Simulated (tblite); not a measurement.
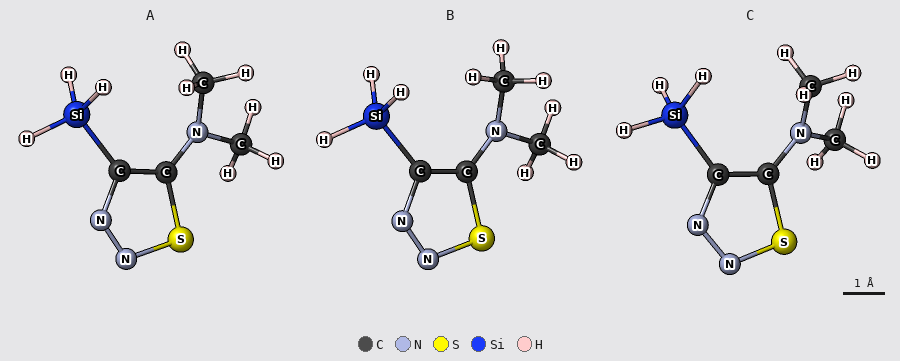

3 geometries from one relaxation of C4H9N3SSi, in shuffled order. A ball-and-stick model, seen at a tilt.

These are results of GFN2-xTB geometry optimisation, gas phase in tblite, not measurements. 

**Put them in the order of the run, from the start to the converged end.**

C, A, B. They are steps 0, 51, 158, at +0.458 eV, +0.022 eV relative to the last. Over 158 geometry steps the energy falls by 0.458 eV. An H atom moves most after the best rigid fit: 1.06 Å. By element the largest moves are H 1.06 Å, C 0.36 Å, Si 0.32 Å, S 0.25 Å, N 0.22 Å. Near-neighbour distances that change, for instance: N–N 1.322 → 1.250 Å, C–N 1.393 → 1.342 Å, H–Si 1.483 → 1.455 Å, H–Si 1.493 → 1.471 Å. Among the angles between lasting bonds that change: C–C–Si 126.8° → 133.4°, N–N–C 112.0° → 117.6°, C–Si–H 112.4° → 107.7°. Among other motions, torsion angles change about C–N by about 35°. Cost: 2.2 s on 1 thread of Arm Neoverse N1, on a shared host.
